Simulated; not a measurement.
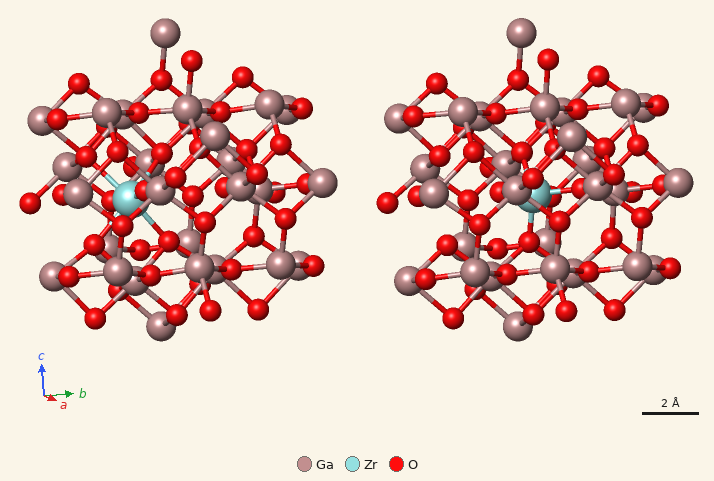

Two geometries of a defect cell of composition Ga46ZrO72 (cell charge −1), drawn at one scale. One is the start of a relaxation, the other its converged end. The picture is a ball-and-stick view of the atoms within 5.8 Å of the atom that moves most (axes of the cell of the calculation (origin shifted)), seen slightly off an axis.

Computed with DFT, PBEsol, PAW, plane waves. (plane-wave cutoff 420 eV; k-point mesh 1 × 1 × 1; mesh shifted by (0.25, 0.25, 0.25); collinear spin; atoms relaxed in a fixed cell; force threshold 0.03 eV/Å; at most 80 steps)

Q: Which geometry has the lower energy?

A: The left one is the relaxed one. After 19 geometry steps the energy has fallen by 3.907 eV per cell of the calculation. Largest force component: 4.8 eV/Å at the start, 0.029 eV/Å at the end. The Zr atom moves most: 1.62 Å roughly along [−1 −3 0]. By element the largest moves are Zr 1.62 Å, O 0.22 Å, Ga 0.18 Å. The lattice vectors keep their values. Near-neighbour distances that change, for instance: O–Zr 1.845 → 3.469 Å, O–Zr 3.575 → 2.103 Å, O–Zr 3.610 → 2.224 Å, O–Zr 3.310 → 2.354 Å. New bonds form: O–Zr (3.31 → 2.35 Å), O–Zr (3.57 → 2.10 Å), O–Zr (3.61 → 2.22 Å). Bonds break: O–Zr (1.85 → 3.47 Å). Among the angles between lasting bonds that change: Ga–O–Zr 123.5° → 170.2°, Ga–O–Zr 120.9° → 162.0°, Ga–O–Zr 121.6° → 158.5°. Cost: 66 s on 1 × NVIDIA GB300 Max-Q with 8 threads of Arm Neoverse-V2, peak memory 2.6 GiB.

Limits of the set-up: the cell is charged, on a uniform background, and energies carry no finite-size correction.
